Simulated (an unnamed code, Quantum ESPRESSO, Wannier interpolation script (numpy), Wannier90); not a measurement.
# 2H NiF2 monolayer: intrinsic Hall effects, part 2 of 2

Wanted: a Wannier model of 2H NiF2 monolayer with spin–orbit coupling, checked against the run, and its Hall response.

unnamed code; PBE, plane waves, spinors with spin–orbit coupling; Wannier interpolation.

So far. Step 5 (Topological invariants): The lowest 32 bands and the next ones touch, or come too close for this mesh to tell, so no index of the whole zone is read. Step 6 (Wannier functions): The run wrote the overlaps, projections and energies for the next step.

## Step 7: Interpolation on dense meshes

Level of this step: Wannier interpolation of PBE plane-wave DFT on spinors with spin-orbit coupling, norm-conserving fully relativistic potentials; rigid bands, intrinsic parts; majority spin along the axis (Wannier interpolation script (numpy)).

The Berry curvature peaks sharply where spin–orbit coupling splits states near the Fermi energy, so the sum is repeated on finer meshes, and a temperature smooths the occupation step.

A script picks the subspace from the projections, lowers the spread by a short descent, and takes spin and orbital operators from the orthonormalised projections. Pairs of states closer than 0.02 eV are damped in the spin and orbital sums (the key broadening serves the optics alone). Meshes are rounded to multiples of the Wannier mesh, and the results are averaged over the point group, which imposes its zeros and equalities. The tops of the windows are set anew from the energies on the Wannier mesh. The cell holds 15.3 Å along the normal, vacuum included. Logs give S/cm of that cell; tables and results give the sheet's conductance, and components with a current or field along the normal have no meaning. The axis is that of the majority spin, which the programs print as a positive magnetization.

The input, berry.in:

```
seed = w
model = projections
fermi_energy = -3.12158
temperature = 100
threads = 4
electrons = 24
moments = -0.000 -0.000 1.612  -0.000 -0.000 0.282  0.000 0.000 0.282
meshes = 65 65 1  140 140 1  210 210 1
reduce_mesh = true
outer_window = -26.82 8.89
frozen_window = -26.82 -0.62
subspace_iterations = 15
spread_steps = 150
start = atomic
broadening = 0.05
plane = -0.5 -0.5 -0.0  1 0 0  0 1 0
plane_points = 61
node_window = 0.2
node_mesh = 14
tight_binding_limit = true
bands_file = bands.tsv
path = 0 0 0  0.5 -0 0  0.33333333 0.33333333 0  0 0 0
check_window = 1.5
```

Run with:

```bash
> python berry.py berry.in
```

What it wrote:

```text
Wannier interpolation of Berry-phase quantities

 bands 48, functions 28, k-points 25 (5 5 1), neighbours 8
 states in the outer window: 30 to 39; frozen: 26 to 27
 subspace: Omega_I = 13.0774 A^2 after 15 iterations; least singular value of the projections 4.75e-01; spread descent 150 steps; share on the trial orbitals 0.9969
 total spread 14.8908 A^2
   n      centre (A)                     spread (A^2)
   1    0.0000    0.0044    7.6700     1.9087
   2    0.0000    0.0083    7.6700     1.9668
   3    0.0000    0.0000    7.6700     0.4289
   4    0.0000    0.0001    7.6700     0.4473
   5    0.0000    0.0036    7.6700     0.3719
   6    0.0000    0.0048    7.6700     0.4060
[...]
sums are averaged over 12 operations of the point group (6 with time reversal)
 Fermi level of the model for 24 electrons at 100 K: -3.0958 eV (+26 meV from the typed one)

 bands on the path within 1.5 eV of the Fermi level: miss against the run's own, r.m.s. 2.2 meV, largest 8 meV (472 levels)
 model ready after 4 s

 anomalous Hall conductivity at the Fermi level (S/cm)
   mesh            T = 0: yz          zx          xy    |  T: yz          zx          xy       seconds   points summed
   65   65    1          0.0         0.0         3.4  |         0.0         0.0        13.7       1.4      4225
  140  140    1          0.0         0.0         3.0  |         0.0         0.0        13.6       1.2      3625
  210  210    1          0.0         0.0         3.0  |         0.0         0.0        13.6       2.6      7900
 mesh 65 65 1: spin Hall z:xy x:yz y:zx       4.2      -2.3      -1.1; orbital      24.2    -116.5      -4.6; Nernst   0.000   0.000  -0.270
 mesh 140 140 1: spin Hall z:xy x:yz y:zx       4.1      -2.3      -1.1; orbital      23.9    -116.5      -4.9; Nernst   0.000   0.000  -0.270
 mesh 210 210 1: spin Hall z:xy x:yz y:zx       4.1      -2.3      -1.1; orbital      24.0    -116.5      -4.8; Nernst   0.000   0.000  -0.271
 without the off-diagonal position elements, mesh 140 140 1, at T:         0.0         0.0        11.2
 largest part removed by the averaging on the shifted mesh 65 65 1 (noise of model and mesh): ahc 0, shc 0, ohc 0

 at the Fermi level, T = 100 K: states below 24.000, density of states 3.287 /eV a cell
 anomalous Nernst conductivity yz zx xy (A/(m K)):     0.000     0.000    -0.271
 plasma energies xx yy zz (eV):    0.559    0.559    0.000
 spin moment of the model (muB):    0.000    0.000    1.990
 orbital moment about the atoms (muB):   0.0000   0.0000   0.1776
 spin Hall conductivity ((hbar/e) S/cm); rows current, columns field
   x         0.0        0.0        0.0
             0.0        0.0       -2.3
             0.0        1.1        0.0
   y         0.0        0.0        2.3
             0.0        0.0        0.0
            -1.1        0.0        0.0
   z         0.0        4.1        0.0
            -4.1        0.0        0.0
             0.0        0.0        0.0
 orbital (atom-centred) Hall conductivity ((hbar/e) S/cm); rows current, columns field
   x         0.0        0.0        0.0
             0.0        0.0     -116.5
             0.0        4.8        0.0
   y         0.0        0.0      116.5
             0.0        0.0        0.0
            -4.8        0.0        0.0
   z         0.0       24.0        0.0
           -24.0        0.0        0.0
             0.0        0.0        0.0
[...]
curvature map on 61 x 61 points: largest |Omega| x y z (A^2)        0.0        0.0        2.3

 touching points of neighbouring bands within 0.2 eV: 0 found (0 s; the search isn't exhaustive)
    k (fractional)              lower band  E-EF (eV)  Chern number

 done after 12 s
```

Wall time 12 s (4 threads of Arm Neoverse V2, shared host); peak memory 0.14 GiB.

Counting electrons on the dense mesh moves the Fermi energy by +26 meV from the typed one; the mesh and smearing of the self-consistent run and the miss of the model all enter. All sums of the script use the moved value.

The model follows the run's bands within 1.5 eV of the Fermi energy to 2.2 meV r.m.s. and 8.2 meV at worst, inside the 50 and 400 meV that were set as limits.

Wannier model against the run's bands. The electronic bands at the labelled points (eV, zero at the Fermi level of the self-consistent run; # counts the bands kept):

| point | #16 | #17 | #18 | #19 | #20 | #21 | #22 | #23 |
| --- | --- | --- | --- | --- | --- | --- | --- | --- |
| Γ | -1.39 | -1.26 | -0.33 | -0.19 | 0.05 | 0.14 | 2.37 | 2.75 |
| M | -1.68 | -1.56 | -0.62 | -0.28 | 0.29 | 0.62 | 7.93 | 8.30 |
| K | -1.41 | -1.29 | -1.29 | 0.14 | 0.22 | 0.76 | 8.87 | 9.34 |
| Γ | -1.39 | -1.26 | -0.33 | -0.19 | 0.05 | 0.14 | 2.37 | 2.75 |

The same for DFT:

| point | #16 | #17 | #18 | #19 | #20 | #21 | #22 | #23 |
| --- | --- | --- | --- | --- | --- | --- | --- | --- |
| Γ | -1.50 | -1.39 | -1.26 | -0.33 | -0.19 | 0.05 | 0.14 | 2.37 |
| M | -1.74 | -1.68 | -1.56 | -0.63 | -0.28 | 0.29 | 0.62 | 7.16 |
| K | -1.71 | -1.41 | -1.29 | -1.28 | 0.14 | 0.22 | 0.76 | 7.89 |
| Γ | -1.50 | -1.39 | -1.26 | -0.33 | -0.19 | 0.05 | 0.14 | 2.37 |

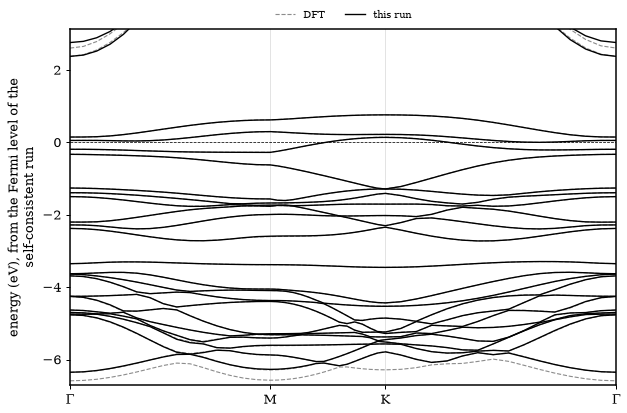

Electronic bands along the path; dashed: DFT.

On the meshes from coarse to fine the Hall conductance at 100 K reads 0.054, 0.054 and 0.054 e²/h. The value is small.

On the meshes from coarse to fine the spin Hall component z:xy at 100 K reads 0.017, 0.016 and 0.016 (hbar/e) e²/h. The value is small.

T = 100 K, mesh [210, 210, 1]. Anomalous Hall conductivity, xy against shift of the Fermi energy, zero at the neutral filling:

| shift of the Fermi energy (eV) | anomalous Hall conductivity, xy (e²/h) |
| --- | --- |
| -1.50 | -0.396 |
| -1.25 | -0.263 |
| -1.00 | -0.127 |
| -0.75 | -0.031 |
| -0.50 | -0.075 |
| -0.25 | -0.011 |
| 0.00 | 0.0540 |
| 0.25 | 0.253 |
| 0.50 | 0 |

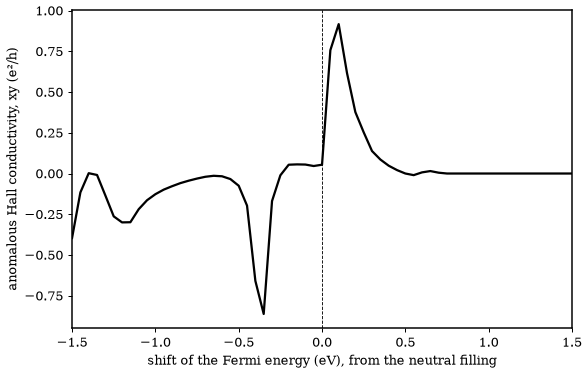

Anomalous Hall conductivity, xy, plotted against shift of the Fermi energy.

T = 100 K, mesh [210, 210, 1]. The anomalous Nernst conductivity, xy by shift of the Fermi energy, zero at the neutral filling:

| shift of the Fermi energy (eV) | anomalous Nernst conductivity, xy (nA/K) |
| --- | --- |
| -1.4 | -0.0350 |
| -1.2 | 0.0380 |
| -1.0 | -0.06 |
| -0.8 | -0.028 |
| -0.6 | 0.0170 |
| -0.4 | 1.19 |
| -0.2 | -0.031 |
| 0.0 | -0.416 |
| 0.2 | 0.278 |
| 0.4 | 0.06 |
| 0.6 | -0.0380 |
| 0.8 | 0 |

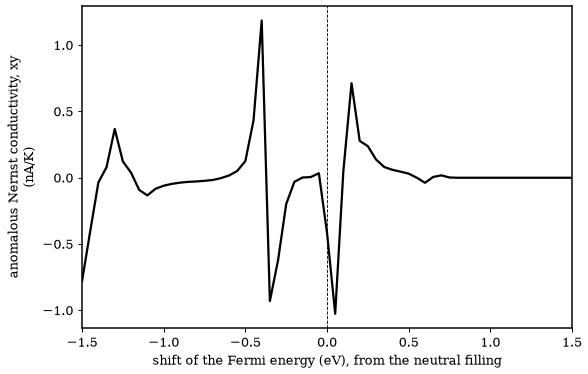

Anomalous Nernst conductivity, xy against shift of the Fermi energy.

Bands and moments of 0 K. Anomalous Nernst conductivity, xy against T:

| T (K) | anomalous Nernst conductivity, xy (nA/K) |
| --- | --- |
| 50 | -0.081 |
| 100 | -0.416 |
| 150 | -0.818 |
| 200 | -1.12 |
| 300 | -1.45 |
| 400 | -1.54 |
| 500 | -1.53 |

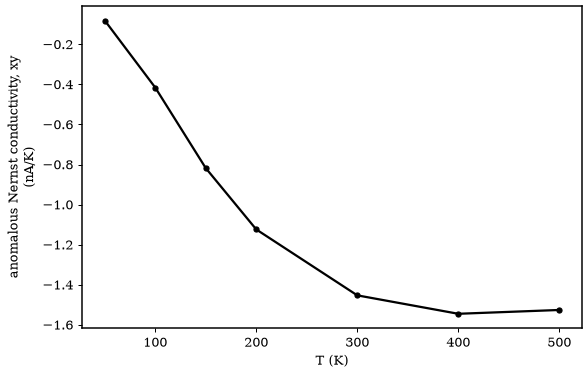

Anomalous Nernst conductivity, xy against T.

T = 100 K, mesh [210, 210, 1]. Table of spin Hall conductivity, z:xy by shift of the Fermi energy, zero at the neutral filling:

| shift of the Fermi energy (eV) | spin Hall conductivity, z:xy ((hbar/e) e²/h) |
| --- | --- |
| -1.50 | 0.069 |
| -1.25 | -0.099 |
| -1.00 | -0.061 |
| -0.75 | -0.016 |
| -0.50 | -0.038 |
| -0.25 | -0.018 |
| 0.00 | 0.0160 |
| 0.25 | 0.124 |
| 0.50 | 0 |
| 0.75 | -0.002 |
| 1.00 | -0.002 |
| 1.25 | -0.002 |
| 1.50 | -0.002 |

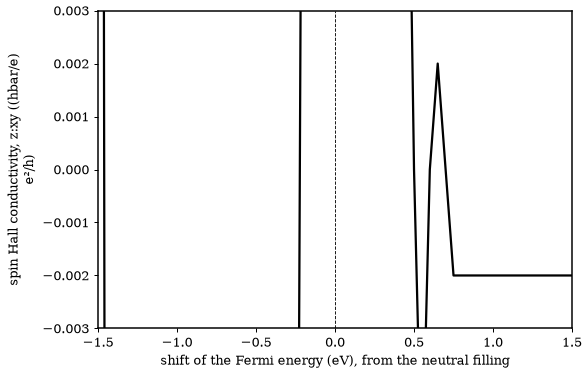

Spin Hall conductivity, z:xy against shift of the Fermi energy.

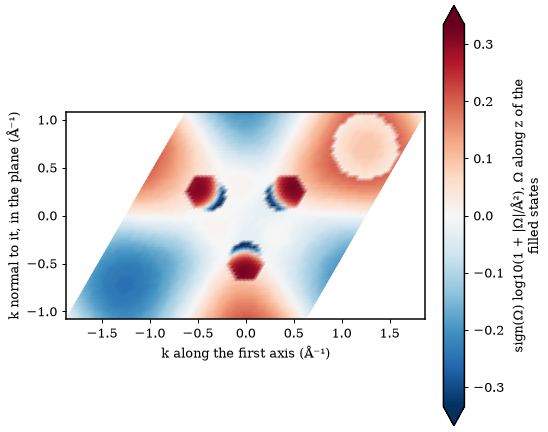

Sign(Ω) log10(1 + |Ω|/Å²), Ω along z of the filled states over k along [1.0, 0.0, 0.0] and k along [0.0, 1.0, 0.0].

## Step 8: A variant

One choice of the model is changed to see whether the results hang on it: no averaging over the point group.

The input, berry.in:

```
seed = w
model = projections
fermi_energy = -3.12158
temperature = 100
threads = 4
electrons = 24
moments = -0.000 -0.000 1.612  -0.000 -0.000 0.282  0.000 0.000 0.282
meshes = 65 65 1
outer_window = -26.82 8.89
frozen_window = -26.82 -0.62
subspace_iterations = 15
spread_steps = 150
start = atomic
broadening = 0.05
symmetrise = false
reduce_mesh = false
bands_file = bands.tsv
path = 0 0 0  0.5 -0 0  0.33333333 0.33333333 0  0 0 0
check_window = 1.5
```

Run with:

```bash
> python berry.py berry.in
```

What it wrote:

```text
Wannier interpolation of Berry-phase quantities

 bands 48, functions 28, k-points 25 (5 5 1), neighbours 8
 states in the outer window: 30 to 39; frozen: 26 to 27
 subspace: Omega_I = 13.0774 A^2 after 15 iterations; least singular value of the projections 4.75e-01; spread descent 150 steps; share on the trial orbitals 0.9969
 total spread 14.8908 A^2
   n      centre (A)                     spread (A^2)
   1    0.0000    0.0044    7.6700     1.9087
   2    0.0000    0.0083    7.6700     1.9668
   3    0.0000    0.0000    7.6700     0.4289
   4    0.0000    0.0001    7.6700     0.4473
   5    0.0000    0.0036    7.6700     0.3719
   6    0.0000    0.0048    7.6700     0.4060
[...]
sums are averaged over 1 operations of the point group (0 with time reversal)
 Fermi level of the model for 24 electrons at 100 K: -3.0957 eV (+26 meV from the typed one)

 bands on the path within 1.5 eV of the Fermi level: miss against the run's own, r.m.s. 2.2 meV, largest 8 meV (472 levels)
 model ready after 4 s

 anomalous Hall conductivity at the Fermi level (S/cm)
   mesh            T = 0: yz          zx          xy    |  T: yz          zx          xy       seconds   points summed
   65   65    1          0.0         0.0         3.5  |         0.0         0.0        13.9       1.4      4225
 mesh 65 65 1: spin Hall z:xy x:yz y:zx       4.2      -2.3      -1.1; orbital      24.9    -116.5      -4.6; Nernst   0.000   0.000  -0.273
 largest part removed by the averaging on the shifted mesh 65 65 1 (noise of model and mesh): ahc 0, shc 0, ohc 0

 at the Fermi level, T = 100 K: states below 24.000, density of states 3.295 /eV a cell
 anomalous Nernst conductivity yz zx xy (A/(m K)):     0.000     0.000    -0.273
 plasma energies xx yy zz (eV):    0.562    0.561    0.000
 spin moment of the model (muB):    0.000    0.000    1.990
 orbital moment about the atoms (muB):   0.0000   0.0000   0.1780
 spin Hall conductivity ((hbar/e) S/cm); rows current, columns field
   x         0.0        0.0        0.0
             0.0        0.0       -2.3
             0.0        1.1        0.0
   y         0.0        0.0        2.3
             0.0        0.0        0.0
            -1.1        0.0        0.0
   z         0.0        4.2        0.0
            -4.2        0.0        0.0
             0.0        0.0        0.0
 orbital (atom-centred) Hall conductivity ((hbar/e) S/cm); rows current, columns field
   x         0.0        0.0        0.0
             0.0        0.0     -116.5
            -0.1        4.1        0.0
   y         0.0        0.0      116.4
             0.0        0.0        0.0
            -4.6        0.1        0.0
   z         0.1       24.9        0.0
           -24.1       -0.1        0.0
             0.0        0.0        0.0
[...]
done after 5 s
```

It took 5.4 s on 4 threads; peak memory 0.12 GiB; 12 s of CPU time.

This step gave:

* gauge-invariant spread: 13.08 Å²
* miss along the path near the Fermi energy, r.m.s.: 0.002178 eV
* miss along the path near the Fermi energy, largest: 0.008164 eV
* total spread: 14.89 Å²

On the same mesh the Hall value goes from 0.0544 to 0.0550 e²/h; both are small. The Nernst value goes from -0.41 to -0.42 nA/K.

## Step 9: A variant

The frozen window is ended under the Fermi energy on purpose, to show what it protects.

The input, berry.in:

```
seed = w
model = projections
fermi_energy = -3.12158
temperature = 100
threads = 4
electrons = 24
moments = -0.000 -0.000 1.612  -0.000 -0.000 0.282  0.000 0.000 0.282
meshes = 65 65 1  140 140 1
reduce_mesh = true
outer_window = -26.82 8.89
subspace_iterations = 15
spread_steps = 150
start = atomic
broadening = 0.05
frozen_window = -26.82 -3.62
bands_file = bands.tsv
path = 0 0 0  0.5 -0 0  0.33333333 0.33333333 0  0 0 0
check_window = 1.5
```

Run with:

```bash
> python berry.py berry.in
```

What it wrote:

```text
Wannier interpolation of Berry-phase quantities

 bands 48, functions 28, k-points 25 (5 5 1), neighbours 8
 states in the outer window: 30 to 39; frozen: 22 to 23
 subspace: Omega_I = 13.0188 A^2 after 15 iterations; least singular value of the projections 4.75e-01; spread descent 150 steps; share on the trial orbitals 0.9968
 total spread 14.8196 A^2
   n      centre (A)                     spread (A^2)
   1    0.0000    0.0045    7.6700     1.8858
   2    0.0000    0.0076    7.6700     1.9672
   3    0.0000    0.0000    7.6700     0.4291
   4    0.0000    0.0001    7.6700     0.4484
   5    0.0000    0.0036    7.6700     0.3719
   6    0.0000    0.0053    7.6700     0.3982
[...]
sums are averaged over 12 operations of the point group (6 with time reversal)
 Fermi level of the model for 24 electrons at 100 K: -3.0736 eV (+48 meV from the typed one)

 bands on the path within 1.5 eV of the Fermi level: miss against the run's own, r.m.s. 9.0 meV, largest 39 meV (456 levels)
 model ready after 3 s

 anomalous Hall conductivity at the Fermi level (S/cm)
   mesh            T = 0: yz          zx          xy    |  T: yz          zx          xy       seconds   points summed
   65   65    1          0.0         0.0         7.7  |         0.0         0.0        25.2       1.4      4225
  140  140    1          0.0         0.0         8.0  |         0.0         0.0        24.9       1.2      3625
 mesh 65 65 1: spin Hall z:xy x:yz y:zx      10.4      -2.3      -1.1; orbital      10.4    -115.9     -14.2; Nernst   0.000   0.000  -0.399
 mesh 140 140 1: spin Hall z:xy x:yz y:zx      10.3      -2.3      -1.1; orbital      10.4    -115.9     -14.2; Nernst   0.000   0.000  -0.397
 largest part removed by the averaging on the shifted mesh 65 65 1 (noise of model and mesh): ahc 0, shc 0, ohc 0

 at the Fermi level, T = 100 K: states below 23.999, density of states 3.512 /eV a cell
 anomalous Nernst conductivity yz zx xy (A/(m K)):     0.000     0.000    -0.397
 plasma energies xx yy zz (eV):    0.486    0.486    0.000
 spin moment of the model (muB):    0.000    0.000    1.990
 orbital moment about the atoms (muB):   0.0000   0.0000   0.1497
 spin Hall conductivity ((hbar/e) S/cm); rows current, columns field
   x         0.0        0.0        0.0
             0.0        0.0       -2.3
             0.0        1.1        0.0
   y         0.0        0.0        2.3
             0.0        0.0        0.0
            -1.1        0.0        0.0
   z         0.0       10.3        0.0
           -10.3        0.0        0.0
             0.0        0.0        0.0
 orbital (atom-centred) Hall conductivity ((hbar/e) S/cm); rows current, columns field
   x         0.0        0.0        0.0
             0.0        0.0     -115.9
             0.0       14.2        0.0
   y         0.0        0.0      115.9
             0.0        0.0        0.0
           -14.2        0.0        0.0
   z         0.0       10.4        0.0
           -10.4        0.0        0.0
             0.0        0.0        0.0
[...]
done after 6 s
```

Elapsed: 6 s, on 4 threads; peak memory 0.13 GiB; 14 s of CPU time.

This step gave:

| Item | Value |
| --- | --- |
| gauge-invariant spread | 13.02 Å² |
| miss along the path near the Fermi energy, r.m.s. | 0.008957 eV |
| miss along the path near the Fermi energy, largest | 0.03853 eV |
| total spread | 14.82 Å² |

The miss along the path goes from 2.2 to 9.0 meV r.m.s. This model isn't held to the run's states at the Fermi energy, so its sums don't count.

## Step 10: Results

```
state                                                     : ferromagnetic
anomalous Hall conductivity at 100 K, σ_xy                : 0.054 e²/h
anomalous Nernst conductivity at 100 K, α_xy              : -0.416 nA/K
spin Hall conductivity z:xy (spin:current,field) at 100 K : 0.016 (hbar/e) e²/h
Wannier functions                                         : 28, miss along the path 2.2 meV r.m.s. near the Fermi energy
```

**Reading.** At 100 K the intrinsic Hall conductivity of the sheet is 0.054 e²/h. The spin Hall conductivity z:xy is 0.016 (hbar/e) e²/h. A shift of the Fermi energy by ±0.1 eV moves the largest component between 0.046 and 0.917 e²/h, so doping, disorder or another functional can change it much. The curvature on the map reaches about 2.3 Å². In the results only the spin Hall component with the spin along the moments is given; where spin–orbit splittings are small, it also hangs on the damping of close pairs (0.02 eV here). Only the intrinsic part is computed; wherever there are carriers, scattering adds side-jump and skew parts of either sign. The typed magnetic state was kept; it was not shown to be the lowest, and a real sample may order otherwise. Without a Hubbard U, semilocal functionals describe the d shells of such compounds poorly.

[Logs and program files are shortened in this print: banners, set-up blocks, solver, clock and traceback lines can be left out without a mark of their own.]

[Logs are printed without paths, hosts, clocks, repeated set-up lines and the standing remarks that a program may print on its own settings, such as how far it seeks lower states.]

[Hosts, paths, dates, database ids (printed as entryN), source tags and the programs' standing remarks are cut or masked in the printed files.]

[Where a cell is said to come from a database of computed structures, the database is the Materials Project.]

[Lattice constants of own cells that a recipe calls measured were typed without a cited source.]

[This study's Quantum ESPRESSO runs used version 7.5.]
